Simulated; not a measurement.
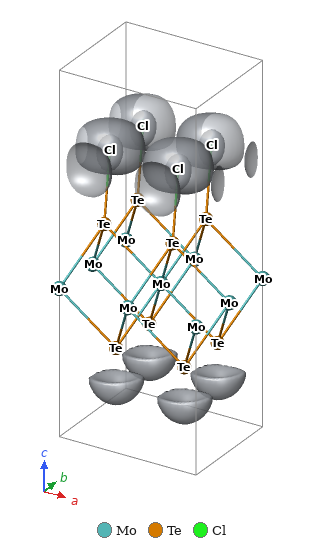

*Te2MoCl (slab). Isosurface of the electron localisation function at 0.75 (grey), seen slightly off an axis. Core shells and regions of very low density are left out. Sticks mark near contacts.*

A point of a scan over the structure, not its minimum; not relaxed (largest force 0.3 eV/Å); PAW files of the earlier set (soft_1); the program warned that a starting moment wasn't kept; spin-polarised, but the moments vanished.

Level of theory: DFT PBE+D3(BJ), scalar-relativistic, plane waves, PAW.

Question: Where are the electrons localised?

Answer: At this value the surface marks out one lobe on Te, pointing away from the bonds (lone pairs) and one region wrapped around Cl (its valence shell), counted in one cell of 4 atoms. Counts are for one cell; the picture repeats the cell along the surface.

Values along the shortest contacts:
Te–Cl (2.47 Å): the ELF peaks at about 0.75 in the valence shell of Cl, 0.8 Å from its nucleus, and is about 0.45 at the midpoint. Te–Mo (2.73 Å): the ELF is about 0.45 at the midpoint.

Cost: a run of the PBE+D3(BJ) relaxation behind this (4 atoms in its input) took 24 s of wall time on 2 threads of AMD EPYC 9R45 (Zen 5), with a peak memory of 0.79 GiB. Launch command: `dft run input.yaml --threads 2 --pin off --max-ram 6144MiB --backend cpu --events-out ev --progress --plain --runs-dir out`. The host was shared, and the program was a development build.
